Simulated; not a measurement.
# CHO3S radical: geometry and frequencies at several levels

Wanted for CHO3S radical: geometry and frequencies at several levels. Spin multiplicity 2.

Program: an electronic-structure code. Level of theory: the levels named in each step. These are calculated values, not measurements.

### 1 Starting point

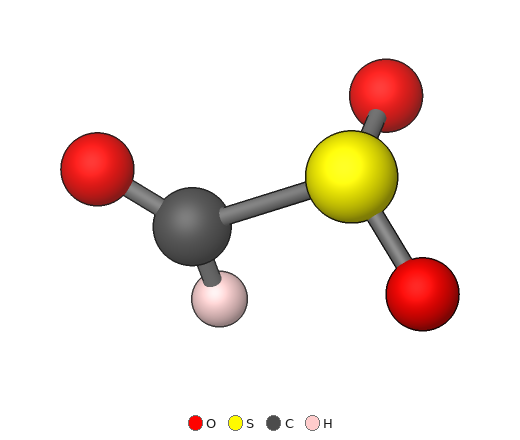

Start, viewed from a chosen angle; oxygen red, sulfur yellow, carbon dark grey, hydrogen pink.

As a file:

```xyz
6

O     1.5682    0.1636   -0.7921
S     0.1958    0.4863   -0.4593
O    -0.8270   -0.2637   -1.1871
C    -0.1926   -0.6151    1.1725
O    -1.0097   -0.3138    1.9542
H     0.3286   -1.5692    1.0362
```

### 2 A rough first relaxation, PBE-D4/def2-SVP

File input.yaml:

```yaml
crystal:
  periodic: [false, false, false]
  atoms:
    - { symbol: O, position_ang: [1.56819, 0.16355, -0.79206] }
    - { symbol: S, position_ang: [0.19583, 0.48629, -0.45932] }
    - { symbol: O, position_ang: [-0.82701, -0.2637, -1.18707] }
    - { symbol: C, position_ang: [-0.19261, -0.61509, 1.17253] }
    - { symbol: O, position_ang: [-1.00975, -0.31384, 1.95418] }
    - { symbol: H, position_ang: [0.32855, -1.56915, 1.03616] }
magnetization:
  spin_polarized: true
  initial_magnetization: 1
basis:
  gaussian: { orbitals: def2-SVP }
hamiltonian:
  xc: pbe
  dispersion: d4
relax:
  f_tol: 0.03
  max_steps: 200
```

Launch:

```sh
> dft run input.yaml --threads 2 --pin off --max-ram 5120MiB --backend cpu --events-out ev --progress --plain --runs-dir out
```

Output, cut to the lines that bear on the results:

```text
Warning: RAYON_NUM_THREADS=2 ignored (pool sized by the plan → 2); use --threads N
[...]
Functional definition: PBE
[...]
850 factors; their error is unknown
[...]
mean field -18005.58642910 eV, -661.6930966447 hartree, gradient 1.7e-5 eV, S^2 0.752735; 0 other end points of the search recorded, 0 dependent functions left out
[...]
reference -18005.58644651 eV, -661.6930972844 hartree; 24, 23 occupied and 55, 56 virtual orbitals, 850 factors
relax step   1: F+E_penalty+E_count = -18005.71717222 eV  Δ(F+E_penalty+E_count) = +0.000e0 eV  max|allowed force component| = 3.094e0 eV/Å  Δτ_max = 0.0000 Å  (33 SCF iters, accepted)
[...]
reference -18005.83717645 eV, -661.7023114398 hartree; 24, 23 occupied and 55, 56 virtual orbitals, 850 factors
Total energy: -18005.96452388 eV, -661.7069913715 hartree
Atom 0 at     1.595918     0.234540    -0.655385 Å, force    -0.000852    -0.000952     0.017649 eV/Å
Atom 1 at     0.114240     0.446208    -0.510065 Å, force    -0.002531    -0.018138    -0.001483 eV/Å
Atom 2 at    -0.830806    -0.280173    -1.432676 Å, force    -0.006017     0.002651     0.003055 eV/Å
Atom 3 at    -0.232940    -0.629470     1.184420 Å, force     0.005325     0.015552    -0.019458 eV/Å
Atom 4 at    -0.844454    -0.255439     2.125458 Å, force     0.002772    -0.003041     0.005486 eV/Å
Atom 5 at     0.261241    -1.627607     1.012669 Å, force     0.001302     0.003929    -0.005249 eV/Å
Dipole moment:    -0.050032    -0.125066     0.416398 e Å
```

Run time: 7.7 s. Hardware: 2 threads of Intel Xeon 6975P-C (Granite Rapids), shared host; peak memory 0.18 GiB.

Step by step:

| step | energy from step 1 (eV) | largest force component (eV/Å) |
| --- | --- | --- |
| 1 | 0.0000 | 3.0940 |
| 2 | -0.1692 | 1.5531 |
| 3 | -0.2062 | 0.6233 |
| 4 | -0.2252 | 0.3700 |
| 5 | -0.2385 | 0.2807 |
| 6 | -0.2424 | 0.1905 |
| 7 | -0.2461 | 0.1252 |
| 8 | -0.2473 | 0.0195 |

Step 1 is the start.

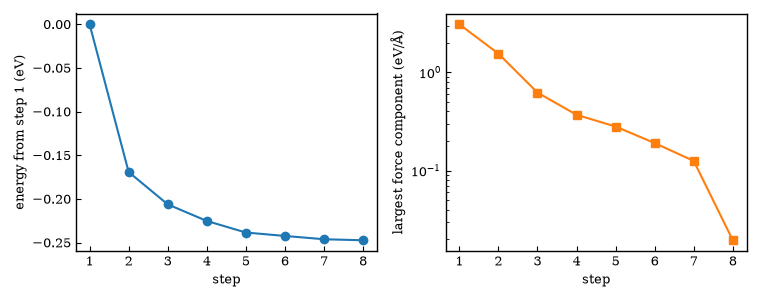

Energy and largest force along the relaxation.

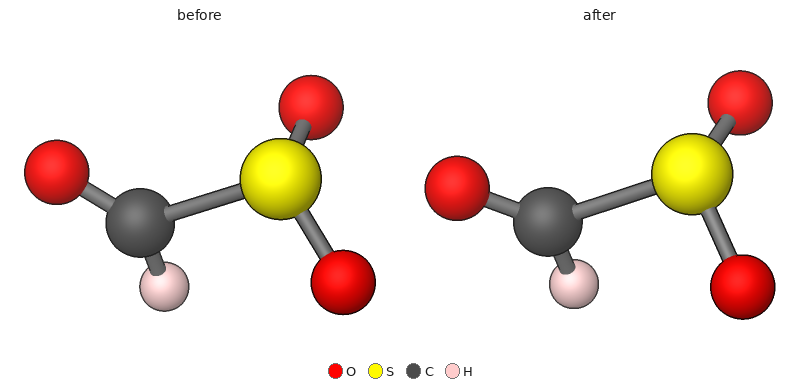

Before and after, at one scale.

Before: Bond lengths: O1–S2 1.449 Å, S2–O3 1.462 Å, S2–C4 2.007 Å, C4–O5 1.170 Å, C4–H6 1.096 Å. Angles: O1–S2–O3 115.7°, O1–S2–C4 104.4°, O3–S2–C4 89.3°, S2–C4–O5 122.5°, S2–C4–H6 106.5°, O5–C4–H6 129.8°.

After: Bond lengths: O1–S2 1.504 Å, S2–O3 1.507 Å, S2–C4 2.037 Å, C4–O5 1.183 Å, C4–H6 1.127 Å. Angles: O1–S2–O3 119.4°, O1–S2–C4 100.0°, O3–S2–C4 98.5°, S2–C4–O5 125.7°, S2–C4–H6 105.4°, O5–C4–H6 128.9°.

(Part 1 of 4 ends here.)
